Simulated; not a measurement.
# Nudged elastic band, with input and output: GeNH₇ (part 2 of 2)

The same run, continued: GeNH₇; RHF/def2-SVP. The run did not end well. One setting was made poor on purpose. It belongs to a series of runs on one base structure; here: band between the two ends.

Geometry of the input (Å):
```
Ge 0.5288  0.0382  -0.1900
H  0.6840  -0.1454  1.3240
H  1.9144  0.0700  -0.8450
H  -0.2000  1.3565  -0.4735
H  -0.2813  -1.1283  -0.7667
N  -2.9879  -0.0535  1.5082
H  -2.9254  -0.7269  0.7648
H  -2.7935  0.8512  1.1161
H  -2.2597  -0.2618  2.1693
```

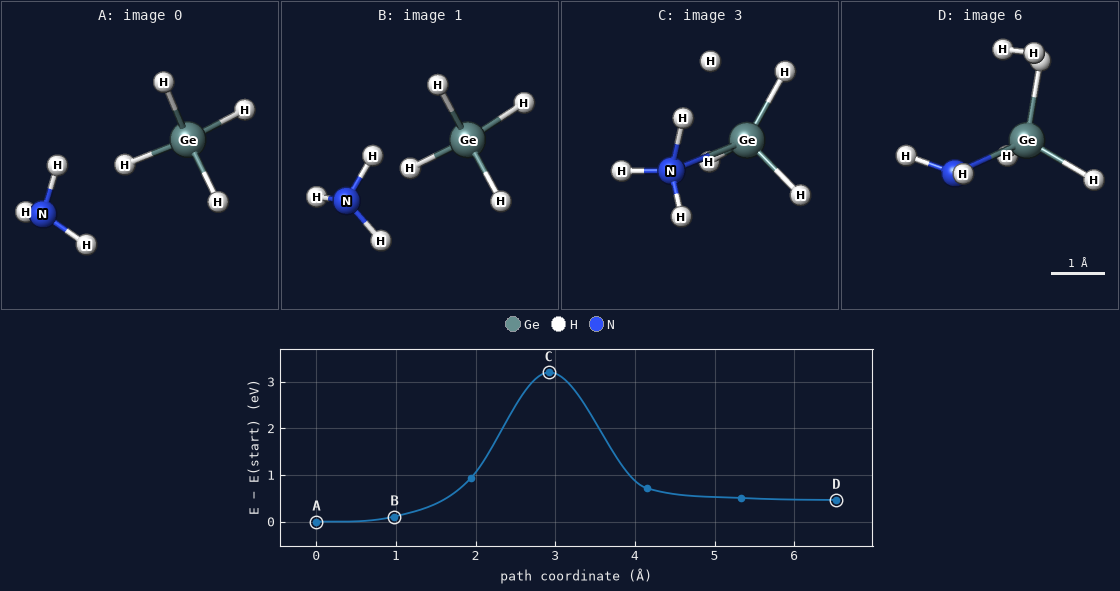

**Figure 1.** Images of the last band (counted from 0; ball-and-stick, seen at a tilt) above the energy along the path; the line is a cubic interpolation that uses the forces. The highest image is number 3, 3.200 eV above the start and 2.734 eV above the end (the climbing image); the end lies 0.466 eV above the start. The path is 6.53 Å long. The band had not converged after 60 iterations.

```
Unfinished report: {"positions_ang":[[-0.2825659807715576,0.08720909425675512,-0.20964661916107022],[0.03642690837094136,-0.2593559500718205,2.059781566271637],[1.217389201039908,0.11488897303163102,0.021278426207211876],[-0.6542747560576146,1.3825038737587731,-0.9369755962409795],[-0.6368515172954039,-1.1551298441605147,-1.0198556855123941],[-1.9060215997749768,-0.02641013756742404,0.9880623537207358],[-2.602473621768475,-0.7026752678425737,0.7010983804459152],[-2.3515699315478065,0.8504400893276906,1.216900477886689],[-1.1406577121950152,-0.29147282073251585,1.7866576963822556]],"unchecked":["starts","cluster_reference","orbital_swaps","neighbouring_geometries","increment"],"mean_field":{"relativity":"none","state":{"energy":{"ev":-58054.03534042869,"hartree":-2133.4464483222746},"converged":true,"gradient_ev":0.00002897368047126777,"stability":{"kind":"minimum","curvature_ev":26.451120108852372},"curvature_floor_ev":0.00030000000000000003,"spin_squared":0.0},"others":[],"fillings":{"estimated":0,"unestimated":0,"tried":0,"untried":0,"excluded_magnetic_sites":0},"n_dropped_functions":0,"n_trapped_functions":0,"passes":{"evaluations":3,"products":23},"factors":{"origin":"Cholesky decomposition","count":892,"bound_ev":0.001228575057966305},"gradient_stop_ev":0.00009,"reference_kind":"stationary","symmetry":{"irreps":["A"],"axes":[[0.9996559901883265,0.016848814027365863,-0.02010021757264364],[-0.016893435900974176,0.999855189604779,-0.002052228995767352],[0.020062729227501668,0.002391084746016097,0.999795863969081]],"occupied":[{"A":23},{"A":23}]},"held":{"pivots":890,"left_out":0,"joined":2},"density_repulsion":{"missed_ev":0.000011871064505505296,"excess_ev":0.0,"most_excess_ev":0.0001242,"are_drawn_again":false,"n_first_factors":892,"energy_change_ev":0.0,"n_dropped_ends":0}},"factors":{"origin":"Cholesky decomposition","count":892,"bound_ev":0.001228575057966305},"n_frozen":0,"n_occupied":[23,23],"n_virtual":[58,58],"reference":{"ev":-58054.03534042869,"hartree":-2133.4464483222746},"total":{"ev":-58054.03534042869,"hartree":-2133.4464483222746},"forces_ev_per_angstrom":[[0.0017014520767698405,-0.012149055482696399,0.2777558526026601],[0.23925907854335474,-0.119938657517802,0.015299062142284508],[0.06582702107101347,0.06682560741642278,-0.023354193354546207],[-0.0762275400956252,0.09163851170643557,-0.08949083064830511],[0.013279530722423008,-0.1342172205847101,-0.1426934359711159],[0.0039016801757545154,0.08121978461421805,-0.1571665266692799],[0.05074982684967355,0.035270148618680545,0.14920533821265508],[-0.002281004503348102,-0.003602105119045405,-0.058747314267817825],[-0.2962100448395401,-0.005047013649615439,0.02919204794922015]],"charge_distribution":{"dipole_moment_e_ang":[-0.7380389346915921,0.1246568548381727,-0.45136729049051777],"mulliken_charges_e":[0.6840943216631992,-0.4792124201712329,-0.06602463454903784,-0.15076418982258533,-0.14614242271096578,-0.3621591597612914,0.1596036693825429,0.15820527965526643,0.2023995563141019],"lowdin_charges_e":[0.29621078597554984,-0.2752693192539466,-0.07025579291211415,-0.0863015993601528,-0.0813044938265104,0.2152264882858681,0.023348876574764144,0.019887389562932012,-0.04154233504638083]},"n_threads":1,"memory_gib":1.7045454550534487,"seconds":{"hamiltonian":0.994164394,"orbitals":0.0,"second_order":0.0,"solver_start":0.0,"cycles":0.0,"cycle":0.0,"perturbative":0.0,"full_ci_increment":0.0,"forces":0.0}}
this run last wrote the band of iteration 60 to [file]
Error: NEB band did not converge after 60 iterations: max|band force component| = 2.39e-1 eV/Å (threshold 5.0e-2); raise `neb.max_iterations` in a new run, which can start from the last band evaluated (`neb.initial_path`, with `crystal.atoms` and `neb.final_atoms` set to its first and last images), add images, or start from endpoints closer to local minima. Where this run's directory can be resumed (`checkpoint.write`), a resume goes on for up to `neb.max_iterations` more; to start a new run from the last band, take its images' positions from the `neb_iteration` event of iteration 60 (`data.images[].positions_ang`), in the event stream of the run that computed that iteration (not this run's, if it was resumed behind it). With `checkpoint.write`, `steps/00-neb/state/checkpoint.json` in the run directory holds the last saved band, under `neb.evaluated.images[].positions_ang` (a band under a hybrid functional on support functions is neither saved nor resumed: `neb.initial_path` says where its path is): check the last entry of `neb.iterations` there, which is earlier than 60 if that iteration was not saved or its write failed. If the band's step has no `state` directory and holds `state.next`, a write was cut short, and the file is under `state.next` instead (behind a loss of power it can be under `state.prev`)
this run wrote the band of iteration 60 to [file] as well, whether or not its events were kept: a new run's `neb.initial_path` can list its `images[].positions_ang`
a run's events are kept only if it was started with --events-out <file>, and are in that file
```

### The last band as extended XYZ (Å, eV, eV/Å)
```
9
Properties=species:S:1:pos:R:3:forces:R:3 image=0 energy=-58057.23513
Ge    0.5288    0.0382   -0.1900    0.0109   0.0003  -0.0031
H     0.6840   -0.1454    1.3240   -0.0002   0.0001  -0.0035
H     1.9144    0.0700   -0.8450   -0.0067   0.0000   0.0035
H    -0.2000    1.3565   -0.4735   -0.0011  -0.0009   0.0016
H    -0.2813   -1.1283   -0.7667   -0.0011   0.0002   0.0016
N    -2.9879   -0.0535    1.5082    0.0246  -0.0078   0.0057
H    -2.9254   -0.7269    0.7648   -0.0054  -0.0009   0.0019
H    -2.7935    0.8512    1.1161   -0.0034   0.0033   0.0025
H    -2.2597   -0.2618    2.1693   -0.0177   0.0057  -0.0103
9
Properties=species:S:1:pos:R:3:forces:R:3 image=1 energy=-58057.12599
Ge    0.2868    0.0387   -0.0879    0.1584  -0.0057  -0.0639
H     0.3626   -0.0624    1.4422   -0.0096   0.0358  -0.0978
H     1.7224    0.0325   -0.6048    0.1514   0.0082  -0.1424
H    -0.4054    1.3332   -0.5334    0.0302  -0.0224   0.0877
H    -0.4670   -1.1615   -0.6745    0.0449   0.0082   0.0539
N    -2.6434   -0.0934    1.4201   -0.3386  -0.0526   0.2430
H    -2.7726   -0.6125    0.5720    0.0374   0.0608  -0.0118
H    -2.6224    0.8894    1.2206    0.0416  -0.0341  -0.0698
H    -1.7817   -0.3639    1.8530   -0.1156   0.0018   0.0011
9
Properties=species:S:1:pos:R:3:forces:R:3 image=2 energy=-58056.30051
Ge    0.0123    0.0630   -0.0375    0.6284  -0.0750   0.4028
H     0.1601   -0.1145    1.5671    0.3255   0.2689  -1.1000
H     1.5201    0.0477   -0.2641    0.6815   0.0288  -0.6521
H    -0.5139    1.3577   -0.7141    0.1907  -0.0988   0.4699
H    -0.5841   -1.1234   -0.8362    0.2414   0.0021   0.3206
N    -2.0964   -0.0188    1.0531   -0.4454  -0.0292   0.1806
H    -2.7640   -0.6791    0.7095   -0.3924  -0.0208   0.1725
H    -2.5088    0.8530    1.3211   -0.3427   0.0257   0.0740
H    -1.5460   -0.3855    1.8083   -0.8870  -0.1017   0.1317
9
Properties=species:S:1:pos:R:3:forces:R:3 image=3 energy=-58054.03534
Ge   -0.2826    0.0872   -0.2096    0.0017  -0.0121   0.2778
H     0.0364   -0.2594    2.0598    0.2393  -0.1199   0.0153
H     1.2174    0.1149    0.0213    0.0658   0.0668  -0.0234
H    -0.6543    1.3825   -0.9370   -0.0762   0.0916  -0.0895
H    -0.6369   -1.1551   -1.0199    0.0133  -0.1342  -0.1427
N    -1.9060   -0.0264    0.9881    0.0039   0.0812  -0.1572
H    -2.6025   -0.7027    0.7011    0.0508   0.0353   0.1492
H    -2.3516    0.8504    1.2169   -0.0023  -0.0036  -0.0587
H    -1.1407   -0.2915    1.7867   -0.2962  -0.0050   0.0292
9
Properties=species:S:1:pos:R:3:forces:R:3 image=4 energy=-58056.51604
Ge   -0.5034    0.1161   -0.3972   -0.1527   0.0142  -0.1313
H     0.1129   -0.3383    2.5586   -0.0250  -0.0898   0.3290
H     0.8510    0.1346    0.3261   -0.1834   0.0237   0.0722
H    -0.5652    1.3890   -1.2488   -0.0066   0.0173  -0.1841
H    -0.5866   -1.1631   -1.2306    0.0270   0.0049  -0.1942
N    -1.9683    0.0147    0.7087    0.0028   0.0306  -0.1129
H    -2.7080   -0.5944    0.4148   -0.0042   0.0243  -0.0397
H    -2.3476    0.8444    1.1249    0.0472   0.0174  -0.0597
H    -0.6053   -0.4030    2.3509    0.2949  -0.0428   0.3207
9
Properties=species:S:1:pos:R:3:forces:R:3 image=5 energy=-58056.72836
Ge   -0.4976    0.2257   -0.5555   -0.0078   0.0028  -0.0229
H    -0.0918   -0.9789    2.9484    0.0144  -0.0132   0.0827
H     0.7794    0.4655    0.2705   -0.0239   0.0061   0.0123
H    -0.5756    1.3168   -1.6317    0.0064   0.0101  -0.0177
H    -0.4240   -1.1641   -1.1977    0.0080  -0.0034  -0.0182
N    -2.0213    0.2488    0.4368   -0.0758   0.0170  -0.0826
H    -2.4645   -0.5949    0.7375    0.0226   0.0033   0.0301
H    -2.3636    1.0571    0.9146    0.0323   0.0074   0.0093
H    -0.6616   -0.5760    2.6845    0.0240  -0.0300   0.0069
9
Properties=species:S:1:pos:R:3:forces:R:3 image=6 energy=-58056.76949
Ge   -0.5227    0.3110   -0.6968   -0.0057   0.0140  -0.0005
H    -0.2324   -1.5179    3.3574   -0.0034   0.0005   0.0025
H     0.6782    0.7256    0.1771    0.0024  -0.0013   0.0005
H    -0.6363    1.2991   -1.8634    0.0013   0.0023  -0.0035
H    -0.2826   -1.1126   -1.2121   -0.0024  -0.0013   0.0006
N    -2.1223    0.3132    0.1912    0.0012  -0.0126   0.0046
H    -2.2558   -0.3882    0.8954   -0.0047  -0.0020   0.0030
H    -2.4674    1.1938    0.5249    0.0098  -0.0002  -0.0052
H    -0.4792   -0.8239    3.2336    0.0015   0.0007  -0.0020
```

### What the run reported

- outcome: not converged
- highest image above the start (band not converged): 3.200 eV
- highest image above the end: 2.734 eV
- wall time: 5.1 min
- peak memory: 0.16 GiB

### Diagnosis

The run did not converge: “NEB band did not converge after 60 iterations: max|band force component| = 2.39e-1 eV/Å (threshold 5.0e-2); raise `neb.max_iterations` in a new run, which can start from the last band evaluated (`neb.initial_path`, with `crystal.atoms` and `neb.final_atoms` set to its first and last images), add images, or start from endpoints closer to local minima …” Its last values aren't those of a finished run. A deliberately poor setting: step length.

Hardware: one thread of Arm Neoverse V2. The host was shared, and the program was a development build.
